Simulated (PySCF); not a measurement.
# C$_{8}$H$_{22}$N$_{2}$Zn (ZnMe2(tmeda)): what the fields show

Input

```
{"job": {"kind": "uv", "xc": "PBE0", "basis": "def2-SVPD", "ip": false, "nstates": 15}, "charge": 0, "multiplicity": 1}
Zn     1.120082     0.007428     0.795953
C      0.522447    -0.010930     2.707418
H     -0.572923     0.000362     2.859833
H      0.916273     0.856644     3.267014
H      0.898183    -0.903459     3.239803
C      2.730394     0.038812    -0.395498
H      2.510501     0.054338    -1.479147
H      3.381486    -0.837931    -0.228406
H      3.361737     0.922914    -0.194343
N     -0.348083     1.478770    -0.254505
C     -1.223589     2.078491     0.736644
C      0.442775     2.495795    -0.926329
C     -1.072607     0.640438    -1.200165
C     -1.468071    -0.700624    -0.605182
N     -0.315679    -1.507576    -0.226087
C      0.344444    -2.106863    -1.372454
C     -0.667954    -2.521320     0.753489
H     -1.931472     2.798689     0.277384
H     -0.622452     2.603141     1.491718
H     -1.798101     1.307529     1.265200
H     -0.189037     3.207676    -1.495308
H      1.159648     2.021867    -1.609712
H      1.018050     3.064863    -0.182186
H     -0.422360     0.479919    -2.073205
H     -1.981560     1.151339    -1.580635
H     -2.121703    -1.239795    -1.322602
H     -2.072144    -0.535347     0.299720
H     -0.311295    -2.838864    -1.887096
H      1.259966    -2.618061    -1.045300
H      0.648896    -1.336554    -2.091617
H     -1.403962    -3.249102     0.355285
H      0.234633    -3.072920     1.052811
H     -1.080236    -2.043665     1.652080
```

Command:

```sh
OMP_NUM_THREADS=2 python probes_run.py task.json out
```

Geometry: PBE0-D3(BJ)/def2-SVP.

Theory: PySCF 2.14.0, PBE0/def2-SVPD, SCF density, gas phase.

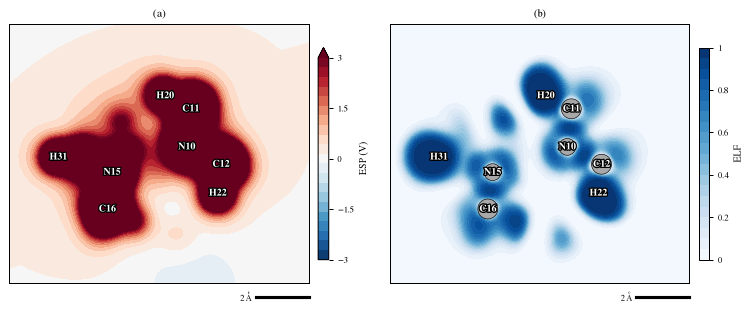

Figure 1. (a) electrostatic potential; (b) ELF on the plane of atoms N10, C12 and H22. Grey discs cover the atomic cores in the ELF map.

### What do the fields say about this system?

Atoms in the plane: N, C and H.
C–N (1.45 Å): the ELF peaks at about 0.95 between the atoms (localised, covalent bonding).
C–H (1.10 Å): the ELF climbs to about 1 towards the hydrogen, as it does in any bond to H (an ordinary covalent bond to hydrogen).
The potential has no marked negative region in this plane.

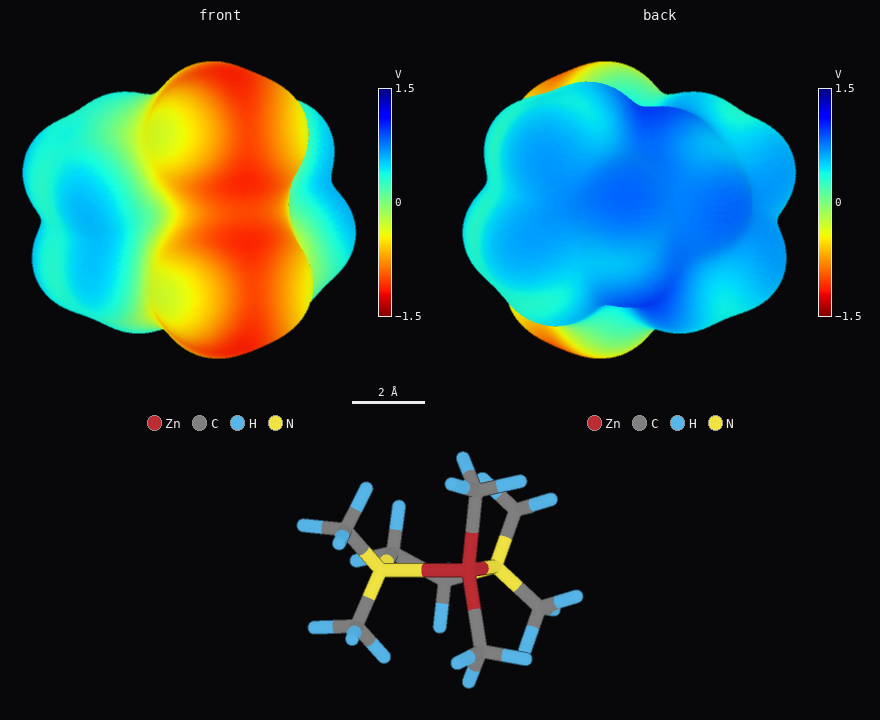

Figure 2. The electrostatic potential painted on the density surface at 0.001 e/bohr³, seen from the front and from behind; red is negative and blue positive. The bare structure is drawn below in the same view.

### Describe the electrostatic potential map.

The most negative region (about −1.1 V) lies over C2 and C6, the most positive (about +0.9 V) over H20, H24, H27 and H30.

### What dipole moment does the calculation give?

Its dipole moment is 4.95 D.

Time and hardware: the TDDFT PBE0/def2-SVPD run behind this (33 atoms in its input) took 2.3 min on 2 threads of Intel Xeon 6975P-C, with a peak memory of 3.3 GiB. The host was shared with other jobs, which can slow a run.
